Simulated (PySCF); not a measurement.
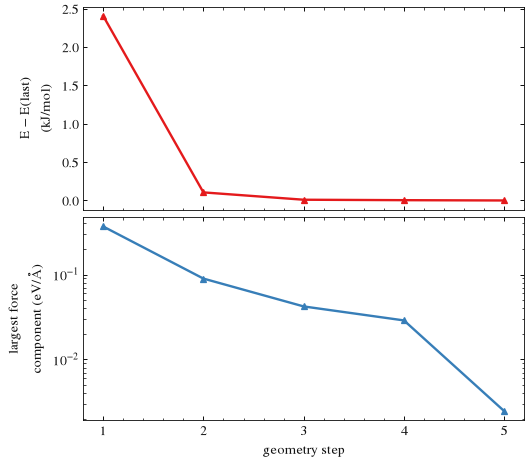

History of a geometry optimisation. The start has point group C4v, which is kept. A held symmetry can leave a saddle point.

System: ClF4 molecule, multiplicity 2.
Method: UKS-based PBE, Cl def2-SVP, F def2-SVP; non-relativistic Hamiltonian; density fitting (PySCF).

How did the optimisation end?

Answer. The optimisation met its thresholds at geometry 5, counting the start as the first. The energy fell by about 2.4 kJ/mol from the first step to the last. The largest force component goes from about 0.37 eV/Å at the start to 2.5 × 10⁻³ eV/Å at the end.

The PySCF run behind this (5 atoms in its input) took 4.3 s on 4 threads (processor not recorded).
